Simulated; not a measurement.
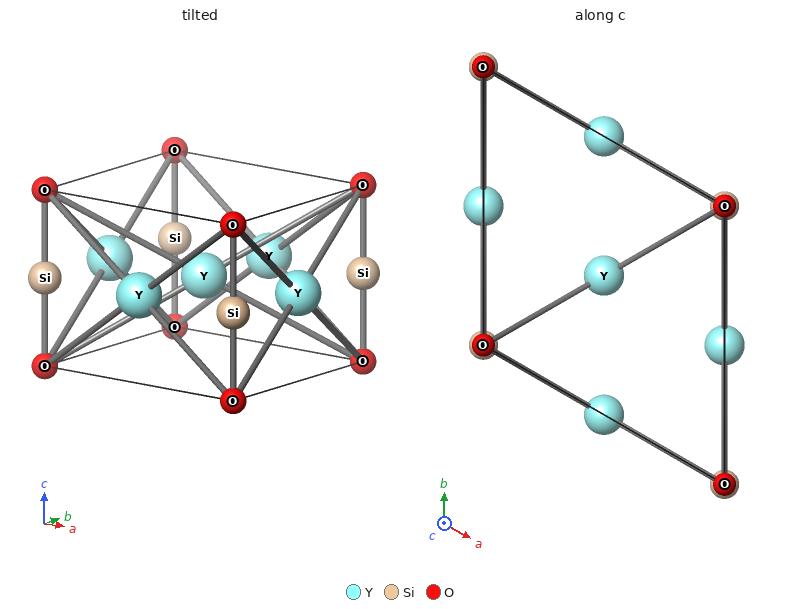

The figure gives a ball-and-stick picture of the atoms, viewed slightly off an axis and along the c axis. The edges of the conventional unit cell are marked. Cell: a = 6.42 Å, b = 6.42 Å, c = 3.57 Å, α = 90.00°, β = 90.00°, γ = 120.00°.

Source of the structure: a random cell made by a generator, so it need not be a real form of the compound. Earlier steps of the study may have refined or changed the cell and positions. The program was used for an electronic-structure calculation on it.

**In words:**

Its composition is Y$_{3}$SiO. Space group P6/mmm (No. 191), lattice primitive hexagonal. One cell contains 3 Y, 1 Si, 1 O, 5 atoms in all.

Run with an electronic-structure code, DFT PBE, scalar-relativistic, plane waves, PAW and these settings: a cutoff energy of 420 eV, k-grid 6×6×10, Gaussian smearing of 0.1 eV, no spin polarisation.

**How large a gap does the method give, if there is one?**

A metal: bands cross the Fermi level.

**How charged are the atoms, by the Bader scheme?**

Y +0.44 e; Si +0.24 e; O -1.56 e.

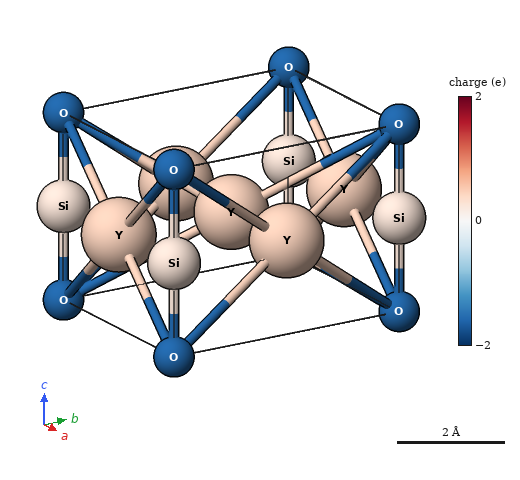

The atoms coloured by those charges. The run's cell of 5 atoms is drawn.

**Does the calculation find this structure at rest?**

Yes. All forces vanish to within 0.01 eV/Å. The pressure is 0.0 GPa, close to zero.

Time and hardware: the PBE single point behind this (5 atoms in its input) took 37 s of wall time on one thread of Intel Xeon Platinum 8488C (Sapphire Rapids), with a peak memory of 0.63 GiB. The command was `dft run input.yaml --threads 1 --pin off --max-ram 2560MiB --backend cpu --events-out ev --progress --plain --runs-dir out`. The host was shared with other jobs. The program was a development build.
